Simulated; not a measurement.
# ClH4O3Sn: the cost of one run

Program: an electronic-structure code. Level of theory: UKS BLYP/def2-SVP. These are calculated values, not measurements.

### Step 1. The starting structure

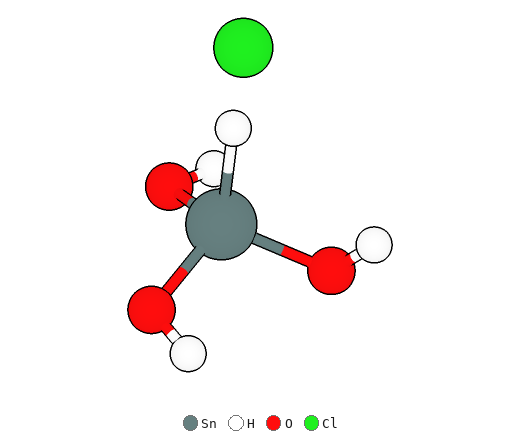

Start, viewed from a free direction; tin teal, hydrogen white, oxygen red, chlorine green.

Structure file:

```xyz
9

Sn    0.0000    0.0000    0.0000
H     0.0000    0.0000    1.9900
O     1.8483    0.0000   -0.6527
H     2.1646   -0.9521   -0.7693
O    -0.9232    1.5994   -0.6527
H    -1.8810    1.3686   -0.8751
O    -0.9232   -1.5994   -0.6527
H    -1.3778   -2.0650    0.1197
Cl    0.0000    0.0000    3.6600
```

### Step 2. Pulling towards end A

Springs on the bonds that form and break draw the guess towards this end; the thresholds are loose.

Contents of input.yaml:

```yaml
crystal:
  periodic: [false, false, false]
  atoms:
    - { symbol: Sn, position_ang: [0.0, 0.0, 0.0] }
    - { symbol: H, position_ang: [0.0, 0.0, 1.99] }
    - { symbol: O, position_ang: [1.8483, 0.0, -0.6527] }
    - { symbol: H, position_ang: [2.1646, -0.9521, -0.7693] }
    - { symbol: O, position_ang: [-0.9232, 1.5994, -0.6527] }
    - { symbol: H, position_ang: [-1.881, 1.3686, -0.8751] }
    - { symbol: O, position_ang: [-0.9232, -1.5994, -0.6527] }
    - { symbol: H, position_ang: [-1.3778, -2.065, 0.1197] }
    - { symbol: Cl, position_ang: [0.0, 0.0, 3.66] }
magnetization:
  spin_polarized: true
  initial_magnetization: 1
basis:
  gaussian: { orbitals: def2-SVP }
hamiltonian:
  xc: blyp
relax:
  f_tol: 0.15
  max_steps: 25
  restrain:
    - { distance: [1, 8], at: 2.57, k: 30.0 }
    - { distance: [0, 1], at: 1.74, k: 30.0 }
output:
  orbitals: {}
```

Command:

```
dft run input.yaml --threads 4 --pin off --max-ram 5120MiB --backend cpu --events-out ev --progress --plain --runs-dir out
```

Q: Estimate wall time and peak memory on 4 threads of Arm Neoverse V2, shared host.

About 64 s, with a peak of 0.25 GiB.
